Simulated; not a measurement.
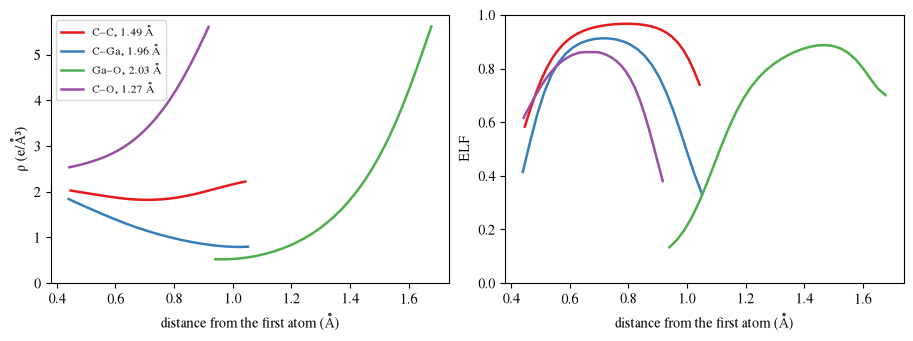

Figure 1: C4H9GaO2. Electron density and ELF along straight lines between neighbouring atoms. The curves leave out the atomic cores.

The product side of a reaction path; geometry: PBE0-D4/def2-TZVP.

Computed with an electronic-structure code, RKS PBE0-D4/def2-TZVPP.

```xyz
16

Ga   -0.8361    0.1539   -0.4171
C     2.5600   -0.4758    1.3075
C    -0.6511    0.8469   -2.2381
C    -2.3908   -0.2786    0.6899
O     0.6775   -1.1442   -0.0200
C     1.2399   -0.2353    0.6592
O     0.6602    0.8860    0.7524
H     3.3399   -0.3669    0.5493
H     2.6093   -1.4944    1.6903
H     2.7371    0.2488    2.0993
H    -1.1509    1.8128   -2.3395
H     0.4018    0.9744   -2.4932
H    -1.1008    0.1621   -2.9605
H    -3.0100   -1.0398    0.2099
H    -2.0732   -0.6552    1.6633
H    -3.0128    0.6054    0.8475
```

> What can be read from the curves?

C–C (1.49 Å): the density is about 1.8 e/Å³ at the midpoint; the ELF peaks at about 0.95 between the atoms (a covalent bond).
C–Ga (1.96 Å): ρ is about 0.8 e/Å³ halfway; the ELF peaks at about 0.90 in the valence shell of C, 0.7 Å from its nucleus, and is about 0.55 at the midpoint.
Ga–O (2.03 Å): ρ at the midpoint is about 0.54 e/Å³; the ELF peaks at about 0.90 in the valence shell of O, 0.6 Å from its nucleus, and is about 0.25 at the midpoint.
C–O (1.27 Å): the density is about 3 e/Å³ at the midpoint; the ELF peaks at about 0.85 between the atoms; a polar covalent bond.

The PBE0-D4/def2-TZVPP run behind this (16 atoms in its input) took 4.3 s on one NVIDIA H100 GPU, with 4 threads of AMD EPYC 7R13. Launch command: `dft run in.yaml --threads 4 --pin off --events-out ev --progress --plain --max-ram 66560MiB --backend cuda --devices 0, --max-vram 37GiB`. The host and GPU were shared with other jobs. The program was a development build.
